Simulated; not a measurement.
# Calculations on GeHBrCl₃F

### Relaxation

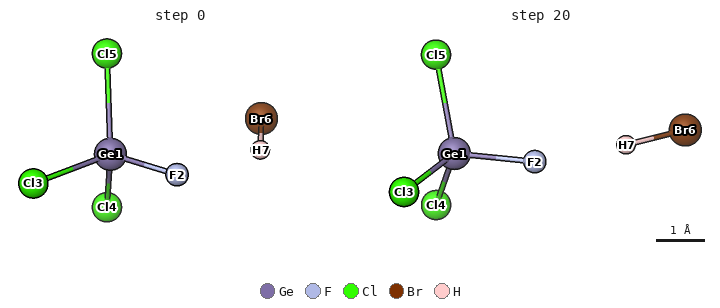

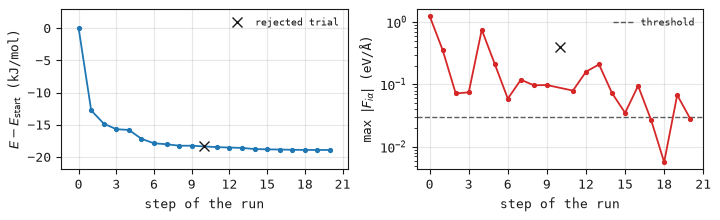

First and last geometry of a relaxation of GeHBrCl3F, with the history of the run. A ball-and-stick model, seen at a tilt.

The run was meant to prepare an end point of a later path (reaction) calculation, from a guessed geometry; whether the relaxed structure still is that end point isn't judged here.

Theory: RKS B3LYP/def2-SVP.

Input file:
```yaml
crystal:
  periodic: [false, false, false]
  atoms:
    - { symbol: Ge, position_ang: [0.171892, 0.0, -0.166924] }
    - { symbol: F, position_ang: [0.156117, 0.0, 1.543094] }
    - { symbol: Cl, position_ang: [2.252979, 0.0, -0.679759] }
    - { symbol: Cl, position_ang: [-0.717135, 1.80238, -0.888447] }
    - { symbol: Cl, position_ang: [-0.717135, -1.80238, -0.888447] }
    - { symbol: Br, position_ang: [-3.064551, 0.0, 1.435782] }
    - { symbol: H, position_ang: [-1.827966, 0.0, 2.285101] }
basis:
  gaussian: { orbitals: def2-SVP }
hamiltonian:
  xc: b3lyp
relax:
  f_tol: 0.03
  max_steps: 50
output:
  orbitals: {}
```

Run as
```bash
dft run input.yaml --threads 4 --pin off --max-ram 5120MiB --backend cpu --events-out ev --progress --plain --runs-dir out
```

### Did the run converge, and what did it change?

It converged. The energy falls by 18.9 kJ/mol in 19 accepted moves (20 points after the start). Largest force component: 1.3 eV/Å at the start, 0.028 eV/Å at the end. The line search rejected the trial step at point 10 of the run, counted from 0. The forces were under the threshold at step 17 (counted from 0), but the run went on from there. The atom that moves furthest after the best rigid fit is Br6 (1.45 Å). Largest moves by element: Br 1.45 Å, Cl 0.65 Å, F 0.63 Å, Ge 0.34 Å, H 0.27 Å. Some distances before and after: Br6–H7 1.500 → 1.433 Å, Ge1–F2 1.710 → 1.739 Å, Ge1–Cl3 2.143 → 2.132 Å. Among the angles between lasting bonds that change: Cl4–Ge1–Cl5 115.1° → 111.7°, Cl3–Ge1–Cl4 108.9° → 112.0°, F2–Ge1–Cl3 104.4° → 106.8°. The run took 43 s on 4 threads of Intel(R) Xeon(R) 6975P-C (Granite Rapids), with other jobs on the host, peak memory 0.48 GiB.

```tsv
step	E − E(0), kJ/mol	largest force component, eV/Å	note
0	0.00	1.2503	
1	-12.76	0.3557	
2	-14.81	0.0718	
3	-15.68	0.0747	
4	-15.79	0.7541	
5	-17.17	0.2120	
6	-17.87	0.0592	
7	-18.02	0.1190	
8	-18.24	0.0970	
9	-18.25	0.0979	
10	-18.21	0.3956	rejected
11	-18.46	0.0797	
12	-18.53	0.1603	
13	-18.59	0.2095	
14	-18.76	0.0726	
15	-18.81	0.0350	
16	-18.84	0.0949	
17	-18.88	0.0268	
18	-18.90	0.0057	
19	-18.90	0.0677	
20	-18.91	0.0283
```

### Relaxation

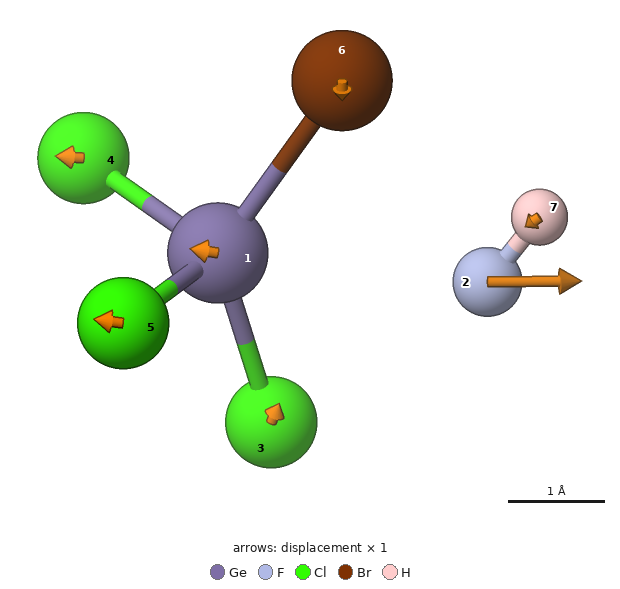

A relaxation of GeHBrCl3F. The starting structure is drawn; orange arrows show the displacements, at their true length. The two geometries are superimposed by the best rigid fit.

The picture is a ball-and-stick view, seen at a tilt.

The run was meant to prepare an end point of a later path (reaction) calculation, from a guessed geometry; whether the relaxed structure still is that end point isn't judged here.

Computed with an electronic-structure code, RKS B3LYP/def2-SVP.

Input file:
```yaml
crystal:
  periodic: [false, false, false]
  atoms:
    - { symbol: Ge, position_ang: [-0.570925, -0.000786, -0.436903] }
    - { symbol: F, position_ang: [0.111871, 0.004546, 2.381326] }
    - { symbol: Cl, position_ang: [1.529136, -0.003876, 0.023735] }
    - { symbol: Cl, position_ang: [-0.858717, 1.776089, -1.630059] }
    - { symbol: Cl, position_ang: [-0.85989, -1.773676, -1.636] }
    - { symbol: Br, position_ang: [-2.492625, -0.003808, 0.971639] }
    - { symbol: H, position_ang: [-0.60465, 0.001512, 2.966661] }
basis:
  gaussian: { orbitals: def2-SVP }
hamiltonian:
  xc: b3lyp
relax:
  f_tol: 0.03
  max_steps: 50
output:
  orbitals: {}
```

Run as
```bash
dft run input.yaml --threads 4 --pin off --max-ram 5120MiB --backend cpu --events-out ev --progress --plain --runs-dir out
```

### Which element moves most?

Fluorine: up to 1.01 Å, against 0.33 Å for chlorine.

### Describe the change and its energy.

F2 moves most after the best rigid fit: 1.01 Å. By element the largest moves are F 1.01 Å, Cl 0.33 Å, Ge 0.31 Å, Br 0.25 Å, H 0.20 Å. Near-neighbour distances that change, for instance: Ge1–Br6 2.383 → 2.320 Å, Ge1–Cl4 2.160 → 2.146 Å, Ge1–Cl3 2.150 → 2.141 Å. Among the angles between lasting bonds that change: Cl3–Ge1–Br6 131.4° → 109.3°, Cl4–Ge1–Br6 102.7° → 109.0°, Cl3–Ge1–Cl4 104.5° → 110.0°. After 12 accepted moves (14 points after the start) the energy has fallen by 33.7 kJ/mol. The largest force component goes from 0.51 to 0.0023 eV/Å. The line search rejected the trial steps at points 7, 9 of the run, counted from 0.

Limits of the set-up: the start holds two separate molecules, 2.7 Å apart at their closest, whose relative position is a soft coordinate and is computed without a dispersion correction.

### Path

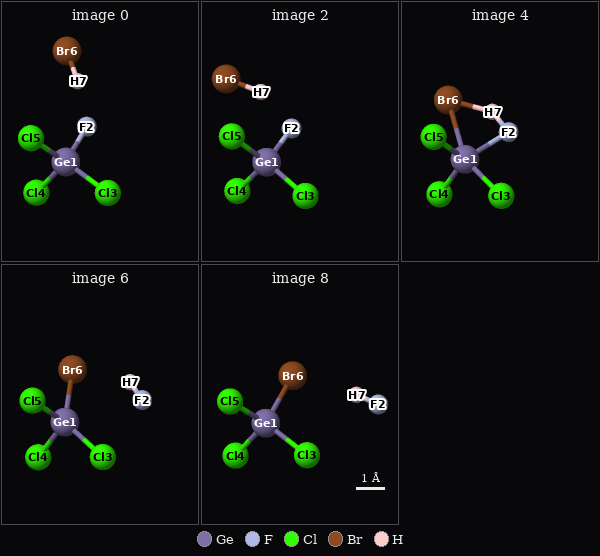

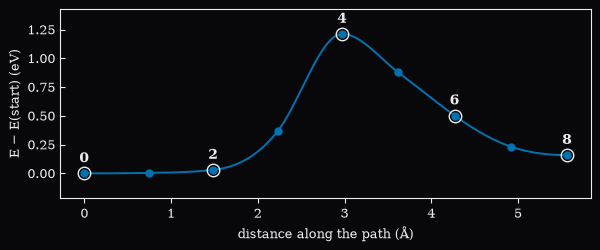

NEB run on GeHBrCl3F. Images are numbered from 0 (start) to 8 (end). A ball-and-stick model, seen from a free direction.

All numbers below come from RKS B3LYP/def2-SVP. Settings: 7 movable images; climbing image; force threshold 0.05 eV/Å; iteration limit 60; starting path through a guess of the saddle point.

Q: Describe the mechanism and the energy profile.

A: Forward barrier 1.21 eV, backward barrier 1.05 eV, with image 4 at the top; the reaction energy is +0.16 eV. Breaking: Br6–H7 (1.43 → 1.74 at the top → 2.54 Å), Ge1–F2 (1.74 → 1.98 at the top → 4.22 Å). Forming: F2–H7 (2.09 → 1.12 at the top → 0.93 Å), Ge1–Br6 (4.99 → 2.76 at the top → 2.32 Å). The band is converged. At the top, the vibrational analysis gives one imaginary mode (398i cm⁻¹), as a transition state must have.
